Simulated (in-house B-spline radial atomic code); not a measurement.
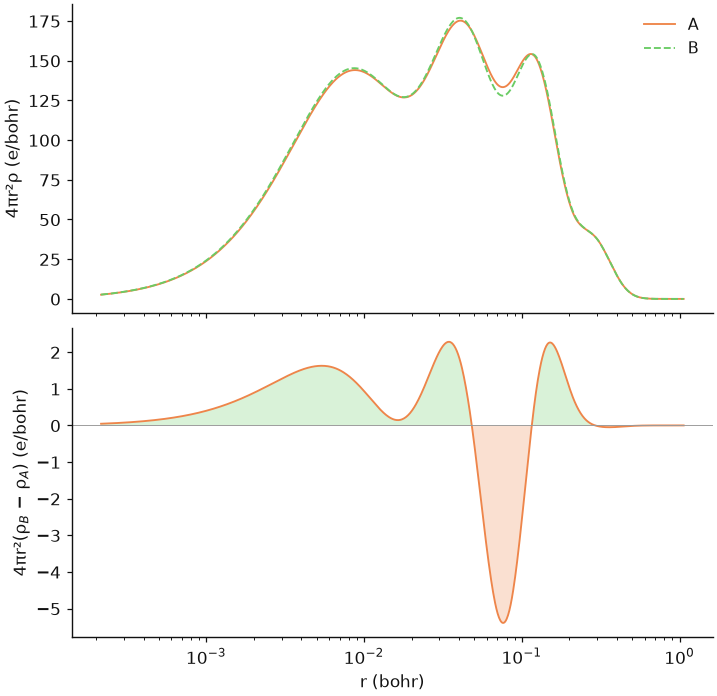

The Np⁵⁹⁺ ion was computed in two configurations: [Ar] 3d9 4s2 4p5 (3d3/2: 3, 3d5/2: 6, 4p1/2: 1.6667, 4p3/2: 3.3333); [Ne] 3s1 3p6 3d10 4s2 4p5 (open shells shared over both j by 2j + 1). Level of theory: Dirac-Hartree-Fock, average of configuration, Fermi nucleus, basis-set limit. Computed with an in-house B-spline radial code.

The plot shows both radial densities and the radial density of run B less that of run A; on the logarithmic r axis, areas aren't charges.

### Assign A and B and describe the change of the density.

A is [Ne] 3s1 3p6 3d10 4s2 4p5 (open shells shared over both j by 2j + 1); B is [Ar] 3d9 4s2 4p5 (3d3/2: 3, 3d5/2: 6, 4p1/2: 1.6667, 4p3/2: 3.3333). B holds 0.23 electrons more than A where the difference is positive (most at r = 0.035 bohr) and 0.23 electrons fewer where it is negative (most at r = 0.076 bohr), with no net change. The energy of B less that of A is −1897 eV.

Time and hardware: of two timed runs behind this, the shorter took 0.4 s of wall time and the longer 0.43 s, on one thread (processor not recorded).
